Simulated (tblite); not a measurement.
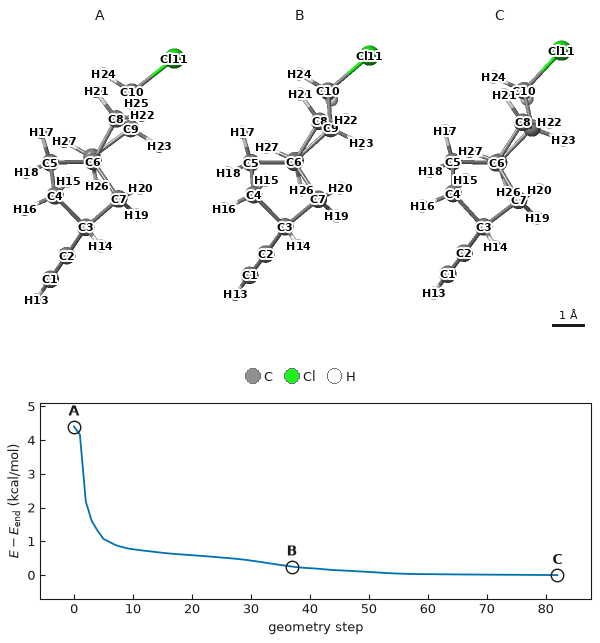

Frames of a relaxation of C11H15Cl, marked on the history of the run. A ball-and-stick model, seen from a free direction.

Level of theory: GFN2-xTB geometry optimisation, gas phase (tblite). 

**Describe the path.**

The atom that moves furthest after the best rigid fit is the Cl atom (0.48 Å). By element the largest moves are Cl 0.48 Å, H 0.42 Å, C 0.27 Å. Some distances before and after: C–C 1.559 → 1.537 Å, C–C 1.216 → 1.197 Å, C–C 1.542 → 1.528 Å, C–C 1.525 → 1.513 Å. Among the angles between lasting bonds that change: C–C–C 113.1° → 110.8°, C–C–C 104.0° → 106.2°, C–C–C 86.5° → 88.8°. The energy falls by 4.40 kcal/mol in 82 geometry steps. The run took 0.87 s on 2 threads of Intel(R) Xeon(R) Gold 6455B, with other jobs on the host. From step 0 to 37: an H atom moves most (0.22 Å), energy −4.15 kcal/mol. From step 37 to 82: the Cl atom moves most (0.30 Å), energy −0.25 kcal/mol.

```
step  E − E(0), kcal/mol
   0                0.00
   1               -0.24
   2               -2.22
   3               -2.80
   4               -3.09
   5               -3.33
   6               -3.42
   7               -3.51
   8               -3.57
   9               -3.61
  10               -3.64
  14               -3.72
  18               -3.79
  21               -3.83
  25               -3.88
  29               -3.95
  33               -4.05
  37               -4.15
  40               -4.20
  44               -4.25
  48               -4.29
  52               -4.33
  55               -4.36
  59               -4.38
  63               -4.38
  67               -4.39
  71               -4.39
  74               -4.40
  78               -4.40
  82               -4.40
```
